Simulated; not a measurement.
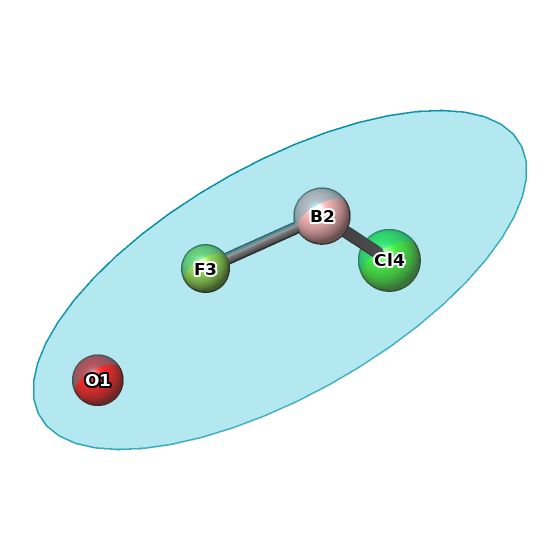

A disc through the centre of mass is drawn in. Atoms fade into the background with distance from the viewer. State: charge −1, singlet. The computed structure is the end point of a PBE0-D4/def2-TZVPD optimisation. No frequency run is at hand to confirm it as a minimum.

Is the plane of the disc a mirror plane of the structure?

Answer. Yes. The reflection leaves O1, B2, F3, Cl4 in place. The point group is Cs.

Timing: the PBE0-D4/def2-TZVPD run behind this (4 atoms in its input) took 10 s on 2 threads of AMD EPYC 9R45. The host was shared with other jobs. The program was a development build.
